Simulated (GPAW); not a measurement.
## A Mn chain with a Ge atom on top of one atom: transmission at several levels

How well does a Mn chain with a Ge atom on top of one atom conduct at low bias, and how far do basis and functional move the answer?

Main program and level: GPAW 26.7.0; GPAW LCAO, PAW setups; Landauer transmission from Green's functions with principal layers (ASE), zero bias.

### 1. Starting point

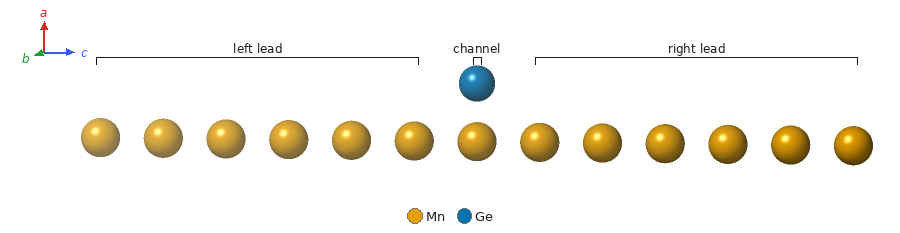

Start, viewed from the side, with the c axis across the page; manganese orange, germanium blue.

The cell holds 14 atoms: 13 Mn and 1 Ge. Cell: a = 9.000 Å, b = 9.000 Å, c = 32.500 Å, α = 90.0°, β = 90.0°, γ = 90.0°. Regions: left lead, 6 atoms (6 Mn); channel, 2 atoms (1 Mn and 1 Ge); right lead, 6 atoms (6 Mn). Vacuum lies along a and b. The structure is stacked along c, and the current runs across the ab planes.

### 2. Double-zeta polarised basis

The script solves lead and junction separately, takes H and S in the orbital basis, and joins semi-infinite leads through their self-energies; the dzp basis is the working standard.

Contents of run.py:

```python
import json
import numpy as np
from ase import Atoms
from ase.transport.calculators import TransportCalculator
from gpaw import GPAW, FermiDirac
from gpaw.lcao.tools import get_lcao_hamiltonian
from scipy.linalg import eigh

# The junction with lead layers at both ends, along the third cell vector
device = Atoms(
    ['Mn', 'Mn', 'Mn', 'Mn', 'Mn', 'Mn', 'Mn', 'Ge', 'Mn', 'Mn', 'Mn', 'Mn', 'Mn', 'Mn'],
    positions=[
        [4.50000, 4.50000, 1.25000],
        [4.50000, 4.50000, 3.75000],
        [4.50000, 4.50000, 6.25000],
        [4.50000, 4.50000, 8.75000],
        [4.50000, 4.50000, 11.25000],
        [4.50000, 4.50000, 13.75000],
        [4.50000, 4.50000, 16.25000],
        [6.78360, 4.50000, 16.25000],
        [4.50000, 4.50000, 18.75000],
        [4.50000, 4.50000, 21.25000],
        [4.50000, 4.50000, 23.75000],
        [4.50000, 4.50000, 26.25000],
        [4.50000, 4.50000, 28.75000],
        [4.50000, 4.50000, 31.25000]],
    cell=[[9.0, 0.0, 0.0], [0.0, 9.0, 0.0], [0.0, 0.0, 32.5]],
    pbc=True,
    magmoms=[4.0, 4.0, 4.0, 4.0, 4.0, 4.0, 4.0, 0.0, 4.0, 4.0, 4.0, 4.0, 4.0, 4.0])

# One principal layer of the lead: the first 4 atoms of the device
lead = Atoms(
    ['Mn', 'Mn', 'Mn', 'Mn'],
    positions=[
        [4.50000, 4.50000, 1.25000],
        [4.50000, 4.50000, 3.75000],
        [4.50000, 4.50000, 6.25000],
        [4.50000, 4.50000, 8.75000]],
    cell=[[9.0, 0.0, 0.0], [0.0, 9.0, 0.0], [0.0, 0.0, 10.0]],
    pbc=True,
    magmoms=[4.0, 4.0, 4.0, 4.0])

settings = dict(mode='lcao', basis='dzp', xc='PBE', h=0.18,
                occupations=FermiDirac(0.1), maxiter=250,
                mixer=dict(beta=0.05, nmaxold=8, weight=100.0),
                convergence=dict(density=0.0001))
energies = np.arange(-2, 2 + 1e-9, 0.05)
eta = 0.0001
n1, n2 = 1, 1
# k and -k transmit alike, so half of the mesh across the current serves
mesh = [(i, j) for i in range(n1) for j in range(n2) if (i, j) <= (-i % n1, -j % n2)]
weights = np.array([1 if (i, j) == (-i % n1, -j % n2) else 2 for i, j in mesh]) / (n1 * n2)

# [... helper functions left out ...]
fermi_lead = ground_state(lead, (1, 1, 11), 'lead.txt')
fermi_device = ground_state(device, (1, 1, 3), 'device.txt')
# [... loop over the mesh left out, but for ...]
        # Shift the lead onto the potential of the device's first layer
        shift = ((H[:, 0, 0] - H0[:, 0, 0]) / S0[0, 0]).real.mean()
# [...]
kT = 8.617333e-5 * 500
bias = [0.1, 0.2, 0.5, 1.0, 1.5, 2.0]
# [... integrals and printing left out ...]
```

The run is started by

```
OMP_NUM_THREADS=1 OPENBLAS_NUM_THREADS=1 python run.py
```

The program printed:

```text
basis functions: device 390, principal layer 116
Fermi level: lead -2.0409 eV, device -2.0911 eV; lead shifted by 0.0028 eV
largest coupling past the next layer 2.53e-07 eV, largest misfit of the first layer 0.034 eV
  E-E_F (eV)   T up        T down      [channel counts left out]
    -2.000    2.6751e+00  7.5191e-01
    -1.950    2.7268e+00  7.4957e-01
    -1.900    2.7744e+00  7.4431e-01
    -1.850    2.8155e+00  7.3595e-01
    -1.800    2.8424e+00  7.2418e-01
    -1.750    2.8427e+00  7.0856e-01
    -1.700    2.8015e+00  6.8853e-01
    -1.650    2.7213e+00  6.6337e-01
    -1.600    2.6941e+00  6.3232e-01
    -1.550    2.6252e+00  5.9453e-01
    -1.500    2.6387e+00  5.4925e-01
    -1.450    2.5380e+00  4.9603e-01
    -1.400    4.8343e-02  4.3505e-01
    -1.350    9.6867e-01  3.6752e-01
    -1.300    9.6125e-01  2.9611e-01
    -1.250    9.5988e-01  2.2505e-01
[...]
1.650    1.1076e+00  1.6983e+00
     1.700    8.9657e-01  1.6859e+00
     1.750    1.0338e+00  1.6292e+00
     1.800    1.1263e+00  1.5481e+00
     1.850    1.1664e+00  1.4515e+00
     1.900    1.1686e+00  1.3340e+00
     1.950    1.1414e+00  9.5474e-01
     2.000    1.0927e+00  3.7975e-01
conductance at 500 K: 1.3567 G0 a cell; thermopower -17.48 uV/K
current from the zero-bias T(E) at 0.1 V: 10.466 uA
current from the zero-bias T(E) at 0.2 V: 20.649 uA
current from the zero-bias T(E) at 0.5 V: 48.997 uA
current from the zero-bias T(E) at 1.0 V: 96.341 uA
current from the zero-bias T(E) at 1.5 V: 147.44 uA
current from the zero-bias T(E) at 2.0 V: 198.93 uA
```

Elapsed: 7.5 min, on 1 thread of Arm Neoverse V1, shared host; peak memory 2.2 GiB.

This step gave:

```
conductance                                    : 1.357 G₀
largest coupling past the next principal layer : 2.53e-7 eV
largest misfit of the first principal layer    : 0.03448 eV
shift that aligns the lead                     : 0.002753 eV
basis functions of the junction                : 390
basis functions of a principal layer           : 116
transmission at the Fermi level, spin up       : 0.8905
transmission at the Fermi level, spin down     : 1.682
```

Each spin. Table of transmission, zone mean by energy, zero at the Fermi level:

| energy (eV) | T, spin up | T, spin down |
| --- | --- | --- |
| -2.000 | 2.68 | 0.752 |
| -1.800 | 2.84 | 0.724 |
| -1.750 | 2.84 | 0.709 |
| -1.600 | 2.69 | 0.632 |
| -1.400 | 0.0483 | 0.435 |
| -1.200 | 0.960 | 0.160 |
| -1.000 | 0.960 | 0.0220 |
| -0.800 | 0.957 | 0.0680 |
| -0.600 | 0.950 | 0.603 |
| -0.400 | 0.937 | 0.917 |
| -0.200 | 0.919 | 0.950 |
| 0.000 | 0.890 | 1.68 |
| 0.200 | 0.844 | 1.96 |
| 0.400 | 0.759 | 2.23 |
| 0.600 | 1.44 | 2.38 |
| 0.800 | 1.69 | 2.54 |
| 1.000 | 1.59 | 2.83 |
| 1.200 | 1.48 | 3.19 |
| 1.400 | 1.36 | 3.66 |
| 1.600 | 1.19 | 2.04 |
| 1.800 | 1.13 | 1.55 |
| 2.000 | 1.09 | 0.380 |

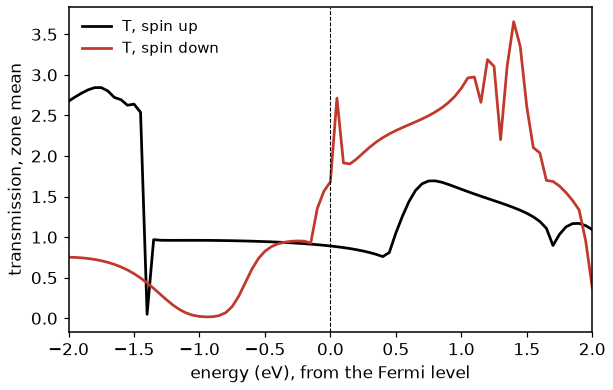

Transmission, zone mean against energy.

Not self-consistent under bias; the bias window is split evenly. Table of current through one cell, from the zero-bias transmission by bias:

| bias (V) | current through one cell, from the zero-bias transmission (μA) |
| --- | --- |
| 0.100 | 10.5 |
| 0.200 | 20.6 |
| 0.500 | 49.0 |
| 1.000 | 96.3 |
| 1.500 | 147 |
| 2.000 | 199 |

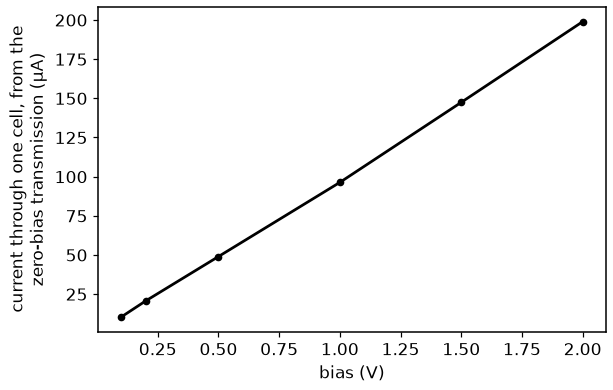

Current through one cell, from the zero-bias transmission, plotted against bias.

Transmission of the three most open eigenchannels against energy, zero at the Fermi level:

| energy (eV) | channel 1 up | channel 2 up | channel 3 up | channel 1 down | channel 2 down | channel 3 down |
| --- | --- | --- | --- | --- | --- | --- |
| -2.0000 | 0.906 | 0.887 | 0.800 | 0.752 | 4.6e-10 | 3.4e-10 |
| -1.7500 | 0.912 | 0.896 | 0.893 | 0.709 | 4.6e-10 | 3.3e-10 |
| -1.5000 | 0.903 | 0.884 | 0.852 | 0.549 | 4.6e-10 | 3.2e-10 |
| -1.2500 | 0.960 | 3.9e-10 | 2.6e-10 | 0.225 | 4.6e-10 | 3.1e-10 |
| -1.0000 | 0.960 | 3.8e-10 | 2.5e-10 | 0.0220 | 4.6e-10 | 3.6e-10 |
| -0.7500 | 0.955 | 3.7e-10 | 2.4e-10 | 0.144 | 4.6e-10 | 2.8e-10 |
| -0.5000 | 0.944 | 3.6e-10 | 2.3e-10 | 0.825 | 4.5e-10 | 2.2e-10 |
| -0.2500 | 0.924 | 3.5e-10 | 2.2e-10 | 0.952 | 4.2e-10 | 1.4e-10 |
| 0.0000 | 0.890 | 3.5e-10 | 2.0e-10 | 0.969 | 0.669 | 0.0433 |
| 0.2500 | 0.828 | 3.4e-10 | 1.8e-10 | 0.997 | 0.887 | 0.132 |
| 0.5000 | 0.672 | 0.201 | 0.178 | 0.998 | 0.965 | 0.271 |
| 0.7500 | 0.942 | 0.435 | 0.315 | 0.995 | 0.983 | 0.400 |
| 1.0000 | 0.994 | 0.341 | 0.255 | 0.989 | 0.982 | 0.727 |
| 1.2500 | 0.965 | 0.330 | 0.155 | 0.983 | 0.974 | 0.837 |
| 1.5000 | 0.912 | 0.290 | 0.0910 | 0.968 | 0.862 | 0.418 |
| 1.7500 | 0.810 | 0.224 | 1.0e-8 | 0.948 | 0.681 | 4.9e-10 |
| 2.0000 | 0.961 | 0.131 | 3.0e-10 | 0.380 | 3.8e-8 | 7.9e-10 |

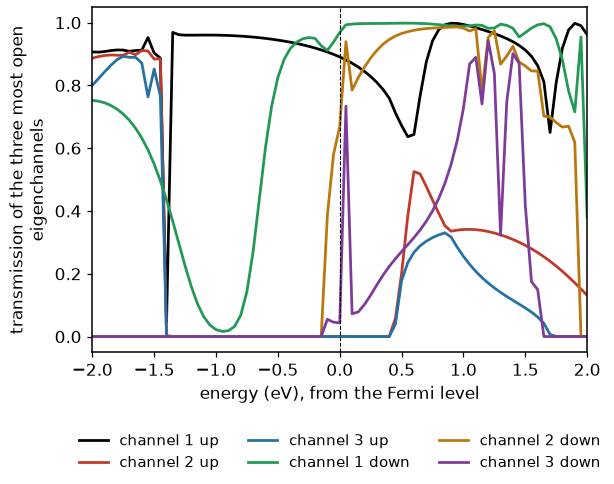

Transmission of the three most open eigenchannels against energy.

Site moment by atom:

| atom | site moment (μB) |
| --- | --- |
| Mn1 | 3.99 |
| Mn2 | 4.00 |
| Mn3 | 4.00 |
| Mn4 | 4.00 |
| Mn5 | 4.01 |
| Mn6 | 4.06 |
| Mn7 | 3.39 |
| Ge8 | -0.27 |
| Mn9 | 4.06 |
| Mn10 | 4.01 |
| Mn11 | 4.00 |
| Mn12 | 4.00 |
| Mn13 | 4.00 |
| Mn14 | 3.99 |

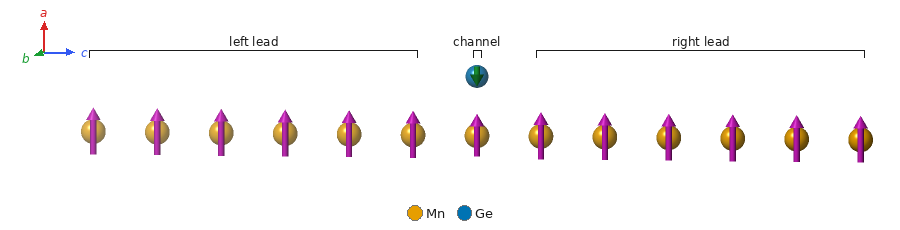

Site moment as arrows, the longest 4.06 μB. Up and down stand for the sign. Arrows give size and sign along the axis of quantisation, drawn up and down the page. Each arrow also spans its atom, so small moments look longer than they are. The two directions have two colours.

Couplings past the next layer reach 2.5e-7 eV, small enough to drop; the matrix elements of the cell's first layer differ from the bulk lead's by up to 0.034 eV. That layer keeps its own values in the calculation, and only beyond it is the lead taken as perfect. The Fermi levels of lead and junction count from different zeros of potential, one for each periodic cell; with both set to zero, the small remaining shift is what aligns them. By hand: G = 1.357 × 77.48 μS = 105 μS, a resistance of 9.51 kΩ; at 0.1 V a linear junction would pass 10.5 μA, and the integral over the bias window gives 10.5 μA.

### 3. GPAW, szp: basis = "szp(dzp)"

The second zeta is dropped, the polarisation orbitals stay.

run.py: that of step 2 with these lines changed.

```diff
@@ -42,3 +42,3 @@
 
-settings = dict(mode='lcao', basis='dzp', xc='PBE', h=0.18,
+settings = dict(mode='lcao', basis='szp(dzp)', xc='PBE', h=0.18,
                 occupations=FermiDirac(0.1), maxiter=250,
```

The program printed:

```text
basis functions: device 217, principal layer 64
Fermi level: lead -1.8998 eV, device -1.9668 eV; lead shifted by -0.0062 eV
largest coupling past the next layer 2.49e-07 eV, largest misfit of the first layer 0.034 eV
  E-E_F (eV)   T up        T down      [channel counts left out]
    -2.000    2.2674e+00  7.3453e-01
    -1.950    2.1402e+00  7.3238e-01
    -1.900    1.8632e+00  7.2703e-01
    -1.850    1.1496e+00  7.1820e-01
    -1.800    9.2200e-01  7.0559e-01
    -1.750    8.9523e-01  6.8883e-01
    -1.700    8.2278e-01  6.6752e-01
    -1.650    4.0757e-01  6.4122e-01
    -1.600    9.2206e-01  6.0945e-01
    -1.550    9.4585e-01  5.7179e-01
    -1.500    9.5208e-01  5.2794e-01
    -1.450    9.5545e-01  4.7788e-01
    -1.400    9.5776e-01  4.2213e-01
    -1.350    9.5947e-01  3.6193e-01
    -1.300    9.6077e-01  2.9949e-01
    -1.250    9.6176e-01  2.3800e-01
[...]
1.650    1.2914e+00  7.7748e-01
     1.700    1.2538e+00  8.3092e-01
     1.750    1.2079e+00  6.0583e-01
     1.800    1.1555e+00  1.2135e-01
     1.850    1.0984e+00  5.2285e-03
     1.900    1.0388e+00  6.8672e-02
     1.950    9.7821e-01  1.1341e-01
     2.000    9.1801e-01  1.3352e-01
conductance at 500 K: 1.2247 G0 a cell; thermopower -9.397 uV/K
current from the zero-bias T(E) at 0.1 V: 9.6436 uA
current from the zero-bias T(E) at 0.2 V: 19.993 uA
current from the zero-bias T(E) at 0.5 V: 52.918 uA
current from the zero-bias T(E) at 1.0 V: 106.08 uA
current from the zero-bias T(E) at 1.5 V: 159.89 uA
current from the zero-bias T(E) at 2.0 V: 207.42 uA
```

Elapsed: 4.9 min, on 1 thread; peak memory 2.1 GiB.

Numbers from this step:

| Property | Result |
| --- | --- |
| conductance | 1.225 G₀ |
| largest coupling past the next principal layer | 2.49e-7 eV |
| largest misfit of the first principal layer | 0.03379 eV |
| shift that aligns the lead | -0.006209 eV |
| basis functions of the junction | 217 |
| basis functions of a principal layer | 64 |
| transmission at the Fermi level, spin up | 0.8975 |
| transmission at the Fermi level, spin down | 1.036 |

Each spin. The transmission, zone mean by energy, zero at the Fermi level:

| energy (eV) | T, spin up | T, spin down |
| --- | --- | --- |
| -2.0000 | 2.27 | 0.735 |
| -1.7500 | 0.895 | 0.689 |
| -1.5000 | 0.952 | 0.528 |
| -1.2500 | 0.962 | 0.238 |
| -1.0000 | 0.963 | 0.0576 |
| -0.7500 | 0.960 | 0.354 |
| -0.5000 | 0.951 | 0.955 |
| -0.2500 | 0.933 | 0.998 |
| 0.0000 | 0.898 | 1.04 |
| 0.1000 | 0.871 | 3.09 |
| 0.2500 | 1.37 | 1.89 |
| 0.5000 | 1.48 | 2.23 |
| 0.7500 | 1.65 | 2.42 |
| 0.8000 | 1.65 | 2.43 |
| 1.0000 | 1.55 | 1.66 |
| 1.2500 | 1.12 | 3.38 |
| 1.5000 | 1.34 | 1.18 |
| 1.7500 | 1.21 | 0.606 |
| 2.0000 | 0.918 | 0.134 |

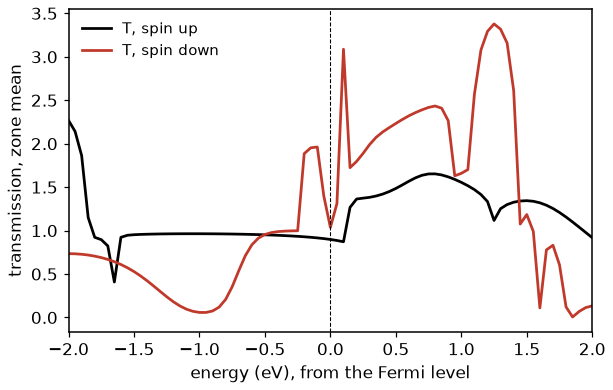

Transmission, zone mean against energy.

Not self-consistent under bias; the bias window is split evenly. Table of current through one cell, from the zero-bias transmission by bias:

| bias (V) | current through one cell, from the zero-bias transmission (μA) |
| --- | --- |
| 0.100 | 9.64 |
| 0.200 | 20.0 |
| 0.500 | 52.9 |
| 1.000 | 106 |
| 1.500 | 160 |
| 2.000 | 207 |

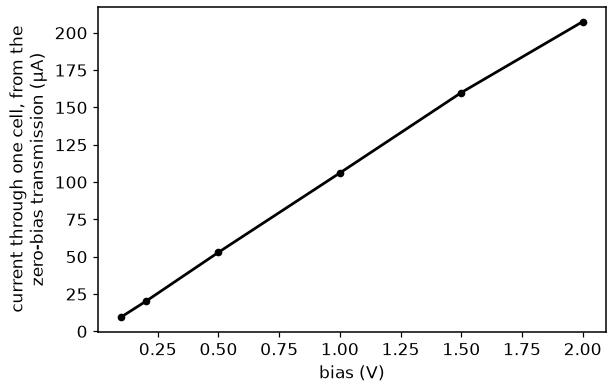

Current through one cell, from the zero-bias transmission against bias.

Transmission of the three most open eigenchannels against energy, zero at the Fermi level:

| energy (eV) | channel 1 up | channel 2 up | channel 3 up | channel 1 down | channel 2 down | channel 3 down |
| --- | --- | --- | --- | --- | --- | --- |
| -2.000 | 0.893 | 0.695 | 0.616 | 0.735 | 7.2e-9 | 0 |
| -1.500 | 0.952 | 8.4e-9 | 0 | 0.528 | 6.7e-9 | 0 |
| -1.000 | 0.963 | 8.0e-9 | 0 | 0.0576 | 5.9e-9 | 0 |
| -0.500 | 0.951 | 7.5e-9 | 0 | 0.955 | 2.2e-9 | 0 |
| 0.000 | 0.898 | 6.9e-9 | 4.9e-11 | 0.992 | 0.0444 | 1.1e-8 |
| 0.500 | 0.730 | 0.482 | 0.272 | 0.998 | 0.900 | 0.193 |
| 1.000 | 0.990 | 0.419 | 0.146 | 0.998 | 0.660 | 8.5e-9 |
| 1.500 | 0.993 | 0.351 | 5.2e-9 | 0.988 | 0.196 | 7.3e-9 |
| 2.000 | 0.728 | 0.190 | 4.5e-9 | 0.134 | 5.8e-9 | 0 |

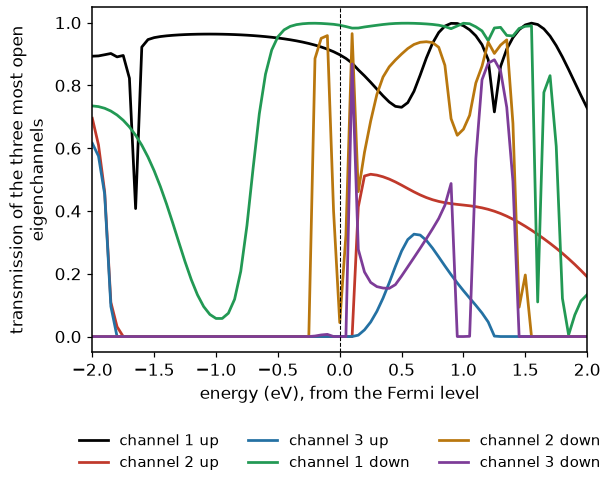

Transmission of the three most open eigenchannels against energy.

Site moment by atom:

| atom | site moment (μB) |
| --- | --- |
| Mn1 | 4.14 |
| Mn2 | 4.13 |
| Mn3 | 4.13 |
| Mn4 | 4.13 |
| Mn5 | 4.15 |
| Mn6 | 4.17 |
| Mn7 | 3.50 |
| Ge8 | -0.28 |
| Mn9 | 4.17 |
| Mn10 | 4.15 |
| Mn11 | 4.13 |
| Mn12 | 4.13 |
| Mn13 | 4.13 |
| Mn14 | 4.14 |

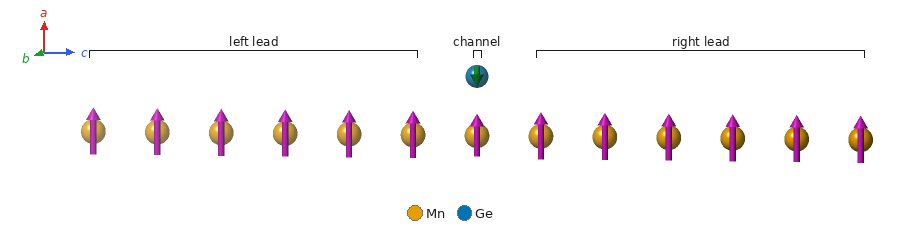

Site moment as arrows, the longest 4.17 μB. Up and down stand for the sign. Arrows give size and sign along the axis of quantisation, drawn up and down the page. Each arrow also spans its atom, so small moments look longer than they are. The two directions have two colours.

The conductance, 1.22 G₀, lies 10 % below that of the dzp run.

### 4. Minimal basis

The minimal basis is the cheapest rung: no second zeta and no polarisation.

run.py: that of step 3 with these lines changed.

```diff
@@ -42,3 +42,3 @@
 
-settings = dict(mode='lcao', basis='szp(dzp)', xc='PBE', h=0.18,
+settings = dict(mode='lcao', basis='sz(dzp)', xc='PBE', h=0.18,
                 occupations=FermiDirac(0.1), maxiter=250,
```

The program printed:

```text
basis functions: device 173, principal layer 52
Fermi level: lead -1.9243 eV, device -2.0129 eV; lead shifted by -0.0061 eV
largest coupling past the next layer 2.67e-07 eV, largest misfit of the first layer 0.035 eV
  E-E_F (eV)   T up        T down      [channel counts left out]
    -2.000    2.4358e+00  6.9695e-01
    -1.950    2.4273e+00  6.8780e-01
    -1.900    2.4314e+00  6.7544e-01
[...]
1.950    9.5031e-01  5.8053e-01
     2.000    8.9798e-01  5.1636e-01
conductance at 500 K: 1.1063 G0 a cell; thermopower -16.22 uV/K
current from the zero-bias T(E) at 0.1 V: 8.5764 uA
current from the zero-bias T(E) at 0.2 V: 17.269 uA
current from the zero-bias T(E) at 0.5 V: 45.743 uA
current from the zero-bias T(E) at 1.0 V: 96.472 uA
current from the zero-bias T(E) at 1.5 V: 147.57 uA
current from the zero-bias T(E) at 2.0 V: 191.42 uA
```

It took 3.4 min on 1 thread; peak memory 2.1 GiB.

This step gave:

* conductance: 1.106 G₀
* largest coupling past the next principal layer: 2.67e-7 eV
* largest misfit of the first principal layer: 0.03478 eV
* shift that aligns the lead: -0.006072 eV
* basis functions of the junction: 173
* basis functions of a principal layer: 52
* transmission at the Fermi level, spin up: 0.8671
* transmission at the Fermi level, spin down: 1.676

The conductance, 1.11 G₀, lies 18 % below that of the dzp run.

[end of part 1 of 2]

[Logs are printed without paths, hosts, clocks, repeated set-up lines and the standing remarks that a program may print on its own settings, such as how far it seeks lower states.]

[Hosts, paths, dates, database ids (printed as entryN), source tags and the programs' standing remarks are cut or masked in the printed files.]
